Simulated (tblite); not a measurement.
## Run report: C₄H₈N₂PSi, geometry relaxation (part 2 of 3)

The same run, continued: C₄H₈N₂PSi, multiplicity 2; GFN2-xTB geometry optimisation, gas phase (tblite 0.8.0). It belongs to a series of runs on one base structure; here: H removed from sp2 C.

Geometry of the input (Å):
```
C  2.7613  1.1186  -0.3989
N  1.7323  0.8347  -0.9182
C  0.7873  0.1991  0.0263
C  0.8194  -0.1695  1.3159
C  -0.5962  -0.7722  1.5232
Si -0.9765  -0.3878  -0.2637
N  -1.0296  -1.6469  -1.3808
P  -2.3375  1.2202  -0.7334
H  3.6829  1.3867  0.0592
H  1.6230  -0.1003  2.0628
H  -1.2277  -0.2468  2.2401
H  -0.6258  -1.8392  1.7693
H  -0.9396  -1.2572  -2.3017
H  -0.1991  -2.2316  -1.2555
H  -1.6848  1.7041  -1.8887
H  -1.7971  2.1969  0.1328
```

Trajectory as extended XYZ, continued
```
16
Properties=species:S:1:pos:R:3:forces:R:3 step=53 energy=-614.68326
C     3.0760    1.0540   -0.6522    0.0000  -0.0460  -0.0430
N     2.0178    0.9406   -0.0603    0.0810  -0.0420  -0.0680
C     1.0010    0.2305    0.3451   -0.0850   0.0140  -0.0560
C     0.7577   -0.3171    1.5746    0.0490  -0.0460  -0.0180
C    -0.6434   -0.8469    1.5215    0.1020  -0.0200   0.0640
Si   -0.7537   -0.2662   -0.3058   -0.0840   0.0100  -0.1040
N    -0.9580   -1.5359   -1.4470    0.0050   0.0080   0.0290
P    -2.3406    1.2221   -0.8598    0.0270   0.0650  -0.0030
H     3.5983    1.9893   -0.7732   -0.0280   0.0580   0.0020
H     1.4680   -0.4154    2.3752   -0.1020   0.0440   0.1630
H    -1.3199   -0.3513    2.2196    0.0360  -0.0300   0.0450
H    -0.7075   -1.9157    1.7114   -0.0380  -0.0510  -0.0090
H    -1.2875   -1.3469   -2.3793    0.0600  -0.0370   0.0430
H    -0.4155   -2.3825   -1.3966   -0.0070   0.0630  -0.0430
H    -1.6148    1.7639   -1.9073    0.0090  -0.0050   0.0030
H    -1.8855    2.1863    0.0227   -0.0250   0.0160  -0.0060
16
Properties=species:S:1:pos:R:3:forces:R:3 step=56 energy=-614.69576
C     3.0308    1.0435   -0.7030   -0.0640  -0.0890   0.0070
N     2.0000    0.9264   -0.0641    0.1370  -0.0220  -0.0670
C     0.9900    0.2188    0.3627    0.1100   0.0630   0.0420
C     0.7459   -0.3206    1.5965    0.0470  -0.0310  -0.0180
C    -0.6480   -0.8587    1.5320   -0.0530  -0.0130  -0.0320
Si   -0.7536   -0.2592   -0.3009   -0.0870  -0.1330   0.2180
N    -0.9459   -1.5252   -1.4420   -0.0150  -0.0650  -0.0690
P    -2.3178    1.2383   -0.8585   -0.0610   0.0580  -0.0380
H     3.5393    1.9810   -0.8501    0.0030   0.0930   0.0010
H     1.4206   -0.4053    2.4305   -0.0250   0.0830   0.0160
H    -1.3264   -0.3712    2.2346    0.0110  -0.0430   0.0260
H    -0.7074   -1.9308    1.7160   -0.0370   0.0060  -0.0390
H    -1.2342   -1.3254   -2.3828   -0.0310   0.0300  -0.0800
H    -0.3782   -2.3532   -1.4082    0.0640  -0.0450   0.0410
H    -1.5687    1.7570   -1.8986    0.0090   0.0410  -0.0360
H    -1.8540    2.1935    0.0245   -0.0090   0.0660   0.0270
16
Properties=species:S:1:pos:R:3:forces:R:3 step=60 energy=-614.70658
C     3.0028    1.0299   -0.7540    0.0530   0.0060  -0.0470
N     2.0064    0.8894   -0.0706   -0.0990  -0.0060   0.0470
C     0.9889    0.2113    0.3788   -0.0260  -0.0450  -0.0080
C     0.7338   -0.3213    1.6137   -0.0040  -0.0040   0.0290
C    -0.6588   -0.8698    1.5449    0.0120  -0.0090   0.0390
Si   -0.7719   -0.2698   -0.2766    0.0240   0.0000  -0.0520
N    -0.9340   -1.5220   -1.4440    0.0050  -0.0110  -0.0160
P    -2.3047    1.2631   -0.8625    0.0350  -0.0040   0.0140
H     3.4785    1.9864   -0.9134    0.0070  -0.0020   0.0080
H     1.3810   -0.3783    2.4701    0.0510   0.0560   0.0060
H    -1.3410   -0.4055    2.2574   -0.0100   0.0020   0.0350
H    -0.7065   -1.9443    1.7130   -0.0200  -0.0300  -0.0340
H    -1.1904   -1.2981   -2.3908   -0.0060  -0.0160  -0.0060
H    -0.3353   -2.3301   -1.4100    0.0000  -0.0050  -0.0020
H    -1.5265    1.7583   -1.8955   -0.0030   0.0310   0.0020
H    -1.8297    2.2099    0.0278   -0.0200   0.0380  -0.0140
16
Properties=species:S:1:pos:R:3:forces:R:3 step=64 energy=-614.70903
C     3.0016    1.0264   -0.7547   -0.0410  -0.0090   0.0300
N     1.9983    0.8817   -0.0800    0.0370   0.0060   0.0050
C     0.9865    0.1981    0.3735   -0.0010   0.0040  -0.0040
C     0.7353   -0.3234    1.6146    0.0000   0.0090  -0.0050
C    -0.6581   -0.8726    1.5503   -0.0080   0.0000  -0.0220
Si   -0.7736   -0.2742   -0.2773   -0.0010   0.0010   0.0180
N    -0.9376   -1.5271   -1.4451    0.0140   0.0090   0.0100
P    -2.2996    1.2668   -0.8605    0.0010   0.0040  -0.0050
H     3.4769    1.9849   -0.9041   -0.0070  -0.0080  -0.0070
H     1.3872   -0.3532    2.4701    0.0000   0.0150  -0.0080
H    -1.3378   -0.4099    2.2677    0.0110  -0.0250   0.0030
H    -0.7120   -1.9498    1.7039    0.0080   0.0050   0.0100
H    -1.1861   -1.2995   -2.3932   -0.0040  -0.0300  -0.0040
H    -0.3279   -2.3272   -1.4080   -0.0140  -0.0100  -0.0240
H    -1.5263    1.7659   -1.8957    0.0040   0.0190   0.0140
H    -1.8346    2.2220    0.0269    0.0020   0.0080  -0.0120
16
Properties=species:S:1:pos:R:3:forces:R:3 step=68 energy=-614.70973
C     2.9962    1.0246   -0.7580    0.0160   0.0280   0.0000
N     2.0002    0.8797   -0.0737   -0.0080   0.0190  -0.0050
C     0.9854    0.2000    0.3776    0.0060  -0.0110   0.0060
C     0.7333   -0.3208    1.6185   -0.0030  -0.0010  -0.0050
C    -0.6587   -0.8740    1.5508    0.0130  -0.0060   0.0130
Si   -0.7727   -0.2744   -0.2761   -0.0020   0.0010  -0.0160
N    -0.9301   -1.5249   -1.4477    0.0020  -0.0080  -0.0140
P    -2.2969    1.2695   -0.8617    0.0070   0.0080  -0.0030
H     3.4702    1.9844   -0.9108   -0.0120  -0.0340   0.0010
H     1.3866   -0.3482    2.4733   -0.0160   0.0080  -0.0040
H    -1.3383   -0.4178    2.2720   -0.0080  -0.0050  -0.0030
H    -0.7090   -1.9515    1.7033    0.0130  -0.0050  -0.0020
H    -1.1877   -1.3063   -2.3957   -0.0110   0.0030   0.0170
H    -0.3301   -2.3323   -1.4136   -0.0030   0.0020   0.0110
H    -1.5223    1.7735   -1.8930    0.0080   0.0040  -0.0030
H    -1.8338    2.2276    0.0233   -0.0020  -0.0030   0.0060
16
Properties=species:S:1:pos:R:3:forces:R:3 step=71 energy=-614.70993
C     2.9895    1.0243   -0.7616    0.0130  -0.0040  -0.0020
N     1.9967    0.8838   -0.0714   -0.0120  -0.0020   0.0020
C     0.9857    0.1978    0.3804   -0.0100   0.0100  -0.0070
C     0.7319   -0.3211    1.6211    0.0000   0.0030   0.0000
C    -0.6589   -0.8761    1.5525   -0.0070  -0.0050  -0.0110
Si   -0.7720   -0.2757   -0.2756   -0.0010   0.0000   0.0020
N    -0.9274   -1.5247   -1.4491    0.0000  -0.0010   0.0070
P    -2.2929    1.2717   -0.8621    0.0070   0.0040  -0.0050
H     3.4643    1.9808   -0.9210    0.0060   0.0060  -0.0020
H     1.3820   -0.3452    2.4776   -0.0010   0.0060   0.0080
H    -1.3402   -0.4214    2.2732   -0.0030  -0.0050  -0.0060
H    -0.7081   -1.9536    1.7036    0.0140  -0.0090   0.0010
H    -1.1853   -1.3051   -2.3964   -0.0130   0.0010   0.0030
H    -0.3269   -2.3315   -1.4145   -0.0010  -0.0020   0.0060
H    -1.5158    1.7756   -1.8915    0.0080   0.0020  -0.0050
H    -1.8302    2.2295    0.0233    0.0000  -0.0050   0.0110
16
Properties=species:S:1:pos:R:3:forces:R:3 step=75 energy=-614.71038
C     2.9870    1.0223   -0.7617    0.0240   0.0020  -0.0120
N     1.9942    0.8862   -0.0709   -0.0230  -0.0040   0.0050
C     0.9834    0.2000    0.3814    0.0050   0.0070   0.0110
C     0.7292   -0.3173    1.6227   -0.0070   0.0140   0.0060
C    -0.6585   -0.8809    1.5508    0.0110   0.0030   0.0040
Si   -0.7716   -0.2758   -0.2761    0.0030  -0.0040   0.0120
N    -0.9233   -1.5243   -1.4486   -0.0210  -0.0050   0.0070
P    -2.2856    1.2773   -0.8663   -0.0160  -0.0090   0.0010
H     3.4614    1.9780   -0.9270    0.0110   0.0090  -0.0010
H     1.3764   -0.3349    2.4822   -0.0070   0.0030  -0.0060
H    -1.3448   -0.4329    2.2711    0.0040  -0.0120  -0.0030
H    -0.6957   -1.9595    1.7013   -0.0070   0.0050  -0.0110
H    -1.1954   -1.3084   -2.3923   -0.0040  -0.0100  -0.0120
H    -0.3287   -2.3352   -1.4129    0.0000   0.0030  -0.0060
H    -1.5059    1.7836   -1.8930    0.0170   0.0050   0.0140
H    -1.8298    2.2307    0.0279    0.0100  -0.0070  -0.0080
16
Properties=species:S:1:pos:R:3:forces:R:3 step=79 energy=-614.71088
C     3.0002    1.0230   -0.7510   -0.0360   0.0130   0.0210
N     1.9967    0.8888   -0.0740    0.0390   0.0060  -0.0200
C     0.9858    0.2024    0.3775   -0.0100   0.0090  -0.0160
C     0.7302   -0.3113    1.6197    0.0030   0.0070  -0.0010
C    -0.6529   -0.8830    1.5462   -0.0190   0.0040  -0.0030
Si   -0.7705   -0.2749   -0.2787   -0.0080  -0.0050  -0.0210
N    -0.9333   -1.5279   -1.4452   -0.0120  -0.0110  -0.0100
P    -2.2870    1.2777   -0.8713    0.0240  -0.0060   0.0000
H     3.4727    1.9807   -0.9137    0.0070  -0.0070  -0.0030
H     1.3750   -0.3216    2.4802    0.0100  -0.0020   0.0160
H    -1.3422   -0.4431    2.2674   -0.0110   0.0050   0.0180
H    -0.6860   -1.9622    1.6918    0.0070  -0.0020  -0.0090
H    -1.2176   -1.3219   -2.3879    0.0010   0.0030   0.0090
H    -0.3393   -2.3395   -1.4106   -0.0020   0.0060  -0.0010
H    -1.5024    1.7933   -1.8912    0.0040  -0.0100   0.0270
H    -1.8370    2.2283    0.0295    0.0020  -0.0100  -0.0070
16
Properties=species:S:1:pos:R:3:forces:R:3 step=83 energy=-614.71141
C     2.9964    1.0244   -0.7515    0.0000  -0.0170  -0.0070
N     1.9924    0.8938   -0.0756   -0.0050   0.0060   0.0110
C     0.9817    0.2074    0.3778    0.0010   0.0010   0.0020
C     0.7246   -0.3008    1.6227    0.0010  -0.0080  -0.0050
C    -0.6532   -0.8871    1.5448    0.0000   0.0110   0.0020
Si   -0.7717   -0.2785   -0.2799    0.0040   0.0010   0.0030
N    -0.9395   -1.5326   -1.4439   -0.0060  -0.0040   0.0050
P    -2.2776    1.2807   -0.8760   -0.0020   0.0020   0.0030
H     3.4744    1.9770   -0.9236   -0.0030   0.0110   0.0060
H     1.3660   -0.3063    2.4865   -0.0020   0.0070  -0.0100
H    -1.3490   -0.4602    2.2679   -0.0020   0.0010   0.0050
H    -0.6718   -1.9681    1.6836    0.0010   0.0140  -0.0040
H    -1.2293   -1.3271   -2.3848    0.0030  -0.0030  -0.0060
H    -0.3398   -2.3397   -1.4104   -0.0030  -0.0090  -0.0150
H    -1.4803    1.8017   -1.8812    0.0140  -0.0100  -0.0070
H    -1.8309    2.2242    0.0322   -0.0030  -0.0020   0.0190
16
Properties=species:S:1:pos:R:3:forces:R:3 step=86 energy=-614.71163
C     2.9962    1.0243   -0.7505    0.0060  -0.0050  -0.0070
N     1.9911    0.8963   -0.0757   -0.0080   0.0030   0.0020
C     0.9792    0.2104    0.3762    0.0090  -0.0100   0.0040
C     0.7234   -0.2985    1.6209   -0.0030   0.0150   0.0060
C    -0.6541   -0.8857    1.5444    0.0140  -0.0030   0.0050
Si   -0.7729   -0.2802   -0.2810   -0.0020  -0.0030  -0.0060
N    -0.9430   -1.5364   -1.4435    0.0020   0.0000  -0.0040
P    -2.2754    1.2819   -0.8767    0.0000   0.0050  -0.0010
H     3.4770    1.9761   -0.9208   -0.0080   0.0030   0.0060
H     1.3653   -0.2999    2.4845   -0.0060   0.0020  -0.0080
H    -1.3507   -0.4636    2.2698    0.0080   0.0050  -0.0070
H    -0.6670   -1.9666    1.6807   -0.0110  -0.0030   0.0020
H    -1.2327   -1.3298   -2.3847    0.0040  -0.0020   0.0070
H    -0.3414   -2.3426   -1.4133   -0.0100   0.0040  -0.0060
H    -1.4723    1.8017   -1.8784    0.0070  -0.0040   0.0010
H    -1.8302    2.2217    0.0368   -0.0030  -0.0070   0.0070
16
Properties=species:S:1:pos:R:3:forces:R:3 step=90 energy=-614.71175
C     2.9948    1.0231   -0.7517   -0.0050   0.0050   0.0040
N     1.9890    0.8983   -0.0767    0.0080  -0.0060  -0.0040
C     0.9788    0.2099    0.3756   -0.0040   0.0010  -0.0040
C     0.7214   -0.2942    1.6216    0.0020  -0.0040  -0.0020
C    -0.6532   -0.8865    1.5442   -0.0060  -0.0010  -0.0040
Si   -0.7734   -0.2818   -0.2816    0.0020  -0.0020   0.0050
N    -0.9454   -1.5383   -1.4432    0.0010   0.0020  -0.0010
P    -2.2722    1.2838   -0.8780    0.0010  -0.0060  -0.0010
H     3.4748    1.9754   -0.9218   -0.0020   0.0030  -0.0010
H     1.3617   -0.2930    2.4858    0.0060   0.0050   0.0060
H    -1.3507   -0.4670    2.2699   -0.0020   0.0070  -0.0040
H    -0.6646   -1.9678    1.6786   -0.0010  -0.0010   0.0070
H    -1.2344   -1.3313   -2.3841   -0.0050   0.0060  -0.0090
H    -0.3423   -2.3432   -1.4155    0.0000  -0.0090   0.0020
H    -1.4627    1.8022   -1.8754    0.0050   0.0040   0.0050
H    -1.8290    2.2193    0.0410    0.0000  -0.0040   0.0010
16
Properties=species:S:1:pos:R:3:forces:R:3 step=94 energy=-614.71188
C     2.9929    1.0246   -0.7526    0.0180   0.0100  -0.0070
N     1.9887    0.8991   -0.0760   -0.0220  -0.0090  -0.0010
C     0.9776    0.2109    0.3748    0.0070  -0.0060   0.0120
C     0.7206   -0.2921    1.6217    0.0070  -0.0140  -0.0010
C    -0.6538   -0.8867    1.5442    0.0100   0.0060   0.0080
Si   -0.7735   -0.2849   -0.2818    0.0050  -0.0030  -0.0120
N    -0.9449   -1.5393   -1.4458    0.0010  -0.0030  -0.0080
P    -2.2695    1.2825   -0.8788    0.0030   0.0010  -0.0010
H     3.4739    1.9767   -0.9219   -0.0050  -0.0010   0.0000
H     1.3627   -0.2890    2.4853   -0.0150   0.0030  -0.0080
H    -1.3516   -0.4637    2.2676   -0.0060  -0.0010  -0.0010
H    -0.6658   -1.9678    1.6818    0.0030   0.0100   0.0080
H    -1.2363   -1.3302   -2.3859    0.0050  -0.0040   0.0100
H    -0.3458   -2.3477   -1.4185   -0.0110   0.0100  -0.0030
H    -1.4545    1.8024   -1.8710    0.0000   0.0060   0.0070
H    -1.8282    2.2141    0.0455   -0.0030  -0.0050  -0.0030
16
Properties=species:S:1:pos:R:3:forces:R:3 step=98 energy=-614.71216
C     2.9928    1.0276   -0.7539    0.0070   0.0080   0.0030
N     1.9886    0.8978   -0.0779   -0.0040  -0.0030  -0.0050
C     0.9800    0.2075    0.3745    0.0020  -0.0080  -0.0060
C     0.7207   -0.2905    1.6226   -0.0040   0.0100   0.0020
C    -0.6522   -0.8876    1.5437   -0.0050   0.0030   0.0010
Si   -0.7690   -0.2906   -0.2845   -0.0020  -0.0050   0.0010
N    -0.9491   -1.5414   -1.4499   -0.0020  -0.0080   0.0000
P    -2.2599    1.2801   -0.8834    0.0040   0.0040  -0.0020
H     3.4661    1.9830   -0.9257    0.0010   0.0010  -0.0040
H     1.3562   -0.2710    2.4903   -0.0030  -0.0130   0.0060
H    -1.3546   -0.4631    2.2618    0.0010   0.0030   0.0070
H    -0.6641   -1.9678    1.6861    0.0070   0.0020   0.0040
H    -1.2461   -1.3318   -2.3878    0.0040   0.0000  -0.0010
H    -0.3567   -2.3540   -1.4243    0.0020  -0.0080  -0.0060
H    -1.4306    1.8093   -1.8583   -0.0020   0.0110  -0.0030
H    -1.8297    2.2016    0.0554   -0.0050   0.0030   0.0040
16
Properties=species:S:1:pos:R:3:forces:R:3 step=101 energy=-614.71234
C     2.9943    1.0303   -0.7538    0.0020  -0.0010   0.0070
N     1.9887    0.8960   -0.0807    0.0070  -0.0010  -0.0020
C     0.9825    0.2035    0.3728   -0.0100   0.0050  -0.0090
C     0.7191   -0.2860    1.6236   -0.0020   0.0020  -0.0030
C    -0.6516   -0.8871    1.5436   -0.0110   0.0000  -0.0050
Si   -0.7665   -0.2952   -0.2869   -0.0030   0.0030   0.0130
N    -0.9524   -1.5451   -1.4518   -0.0040  -0.0050   0.0100
P    -2.2524    1.2805   -0.8874   -0.0090  -0.0100   0.0040
H     3.4625    1.9877   -0.9277   -0.0010   0.0030  -0.0050
H     1.3502   -0.2628    2.4941    0.0110  -0.0050   0.0080
H    -1.3564   -0.4647    2.2604    0.0000   0.0080   0.0030
H    -0.6588   -1.9670    1.6886    0.0020  -0.0030   0.0010
H    -1.2531   -1.3348   -2.3878   -0.0040   0.0060  -0.0200
H    -0.3638   -2.3600   -1.4292    0.0140  -0.0210   0.0000
H    -1.4171    1.8182   -1.8517    0.0070   0.0150  -0.0050
H    -1.8330    2.1953    0.0623    0.0010   0.0050   0.0040
16
Properties=species:S:1:pos:R:3:forces:R:3 step=105 energy=-614.71246
C     2.9970    1.0332   -0.7518    0.0110  -0.0020   0.0010
N     1.9901    0.8944   -0.0821   -0.0080   0.0000   0.0010
C     0.9834    0.2019    0.3703   -0.0010   0.0040   0.0030
C     0.7199   -0.2855    1.6223    0.0000  -0.0010  -0.0010
C    -0.6521   -0.8848    1.5439    0.0020  -0.0010   0.0010
Si   -0.7657   -0.2986   -0.2882   -0.0010   0.0000  -0.0050
N    -0.9541   -1.5483   -1.4540    0.0000  -0.0030   0.0000
P    -2.2513    1.2778   -0.8882    0.0030   0.0050  -0.0040
H     3.4631    1.9922   -0.9242   -0.0070  -0.0030  -0.0030
H     1.3523   -0.2633    2.4925   -0.0010  -0.0020  -0.0060
H    -1.3562   -0.4572    2.2588    0.0020   0.0000  -0.0020
H    -0.6606   -1.9641    1.6936   -0.0030   0.0000   0.0020
H    -1.2547   -1.3347   -2.3900    0.0060  -0.0040   0.0080
H    -0.3687   -2.3664   -1.4330    0.0000   0.0050   0.0010
H    -1.4137    1.8221   -1.8480   -0.0020   0.0050   0.0060
H    -1.8364    2.1901    0.0665   -0.0020  -0.0030   0.0000
16
Properties=species:S:1:pos:R:3:forces:R:3 step=109 energy=-614.71256
C     2.9974    1.0324   -0.7502   -0.0040   0.0020   0.0010
N     1.9872    0.8946   -0.0850    0.0020  -0.0020  -0.0010
C     0.9819    0.2014    0.3691    0.0010  -0.0010   0.0000
C     0.7188   -0.2844    1.6218   -0.0010   0.0010  -0.0010
C    -0.6525   -0.8851    1.5440   -0.0010   0.0010  -0.0010
Si   -0.7660   -0.3019   -0.2893    0.0000   0.0010   0.0000
N    -0.9564   -1.5530   -1.4533    0.0020   0.0030  -0.0030
P    -2.2470    1.2789   -0.8908    0.0030   0.0050  -0.0010
H     3.4574    1.9930   -0.9289    0.0030  -0.0010  -0.0020
H     1.3510   -0.2594    2.4918    0.0000  -0.0020  -0.0010
H    -1.3574   -0.4556    2.2569    0.0000   0.0000   0.0010
H    -0.6609   -1.9640    1.6972   -0.0010   0.0010  -0.0020
H    -1.2523   -1.3349   -2.3896    0.0010  -0.0070  -0.0030
H    -0.3681   -2.3692   -1.4354    0.0010   0.0040   0.0070
H    -1.4038    1.8307   -1.8414    0.0010  -0.0010   0.0020
H    -1.8369    2.1853    0.0716   -0.0050  -0.0030   0.0040
```

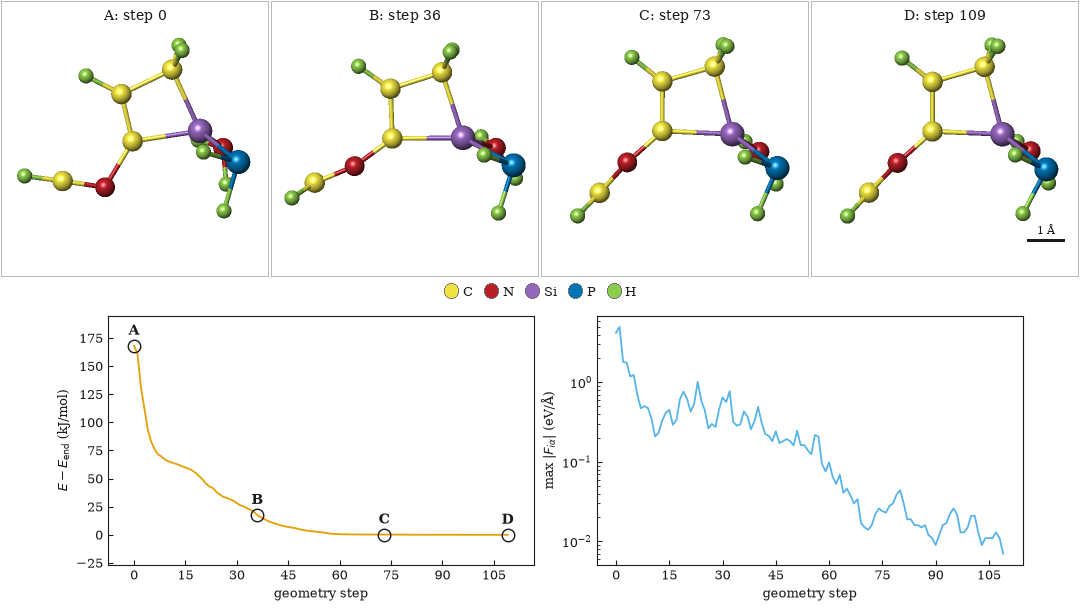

Frames of the relaxation (ball-and-stick view, seen at a tilt) above the curves, on which the letters mark them (steps are counted from 0).

The GFN2-xTB geometry optimisation behind this (16 atoms in its input) took 0.76 s on one thread of Arm Neoverse V2, with a peak memory of 0.18 GiB. The host was shared, so the time is rough.
